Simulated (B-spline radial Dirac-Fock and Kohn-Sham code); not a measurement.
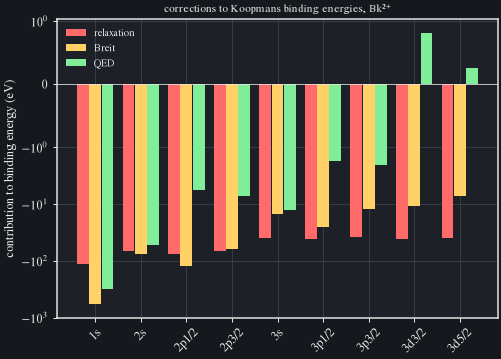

Bars give the relaxation, Breit and QED contributions (eV) to the binding energies of the deepest subshells, counted from the Koopmans value, on an axis that is logarithmic beyond ±1 eV. It refers to Bk²⁺ in the configuration [Rn] 5f9, inside a Watson sphere of charge −2 and radius 1.8 Å that stands in for a crystal. Computed with a B-spline radial code: Dirac–Fock ΔSCF (average of configuration, Fermi nucleus, Breit and QED terms, no correlation). Open shells are averaged over j.

> How does the QED term of 2p1/2 compare with that of 1s?

−5.6 eV against −310 eV; the QED terms are weighted to the region near the nucleus, where s electrons have the most density.
